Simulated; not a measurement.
# States layer by layer in Te/Pd(111)

The density of states of Te/Pd(111), projected onto the atoms of each layer (LDA, 6 × 6 k-points in the plane). Symbols along the top name the layers, the dashed line is the Fermi level. The brightest or darkest 1 % of values share one colour.

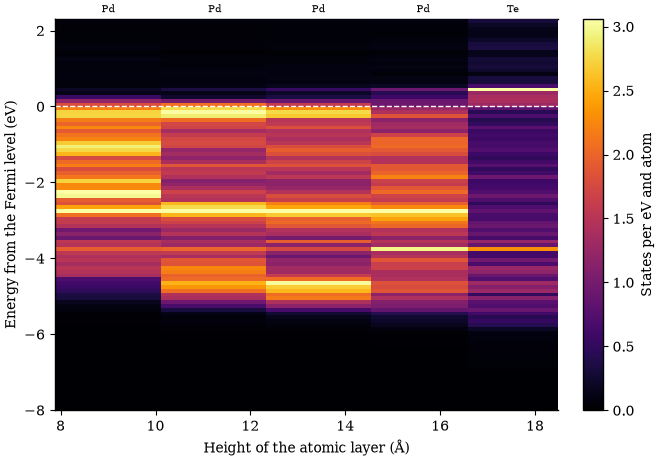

Within 1 eV of the Fermi level the Pd layer at 9.0 Å has the most states, 1.36 per eV and atom, and the Te layer at 17.5 Å (one atom a cell, where full layers have four) the fewest, 0.81. There is one Te atom to 26.2 Å² of surface. Te sits on the upper face alone, in hcp hollows; whether it would rather sit elsewhere isn't told here. The lower face is bare. Only some of the empty bands were computed, so the map stops below the last of them and may lack states near its top. Spin–orbit coupling is left out.

The run (relaxation of atoms and DOS, LDA, TePd16, 17 atoms, k-mesh 6×6×1, cutoff 420 eV) took 4 min on 4 threads of Arm Neoverse V1, shared host.
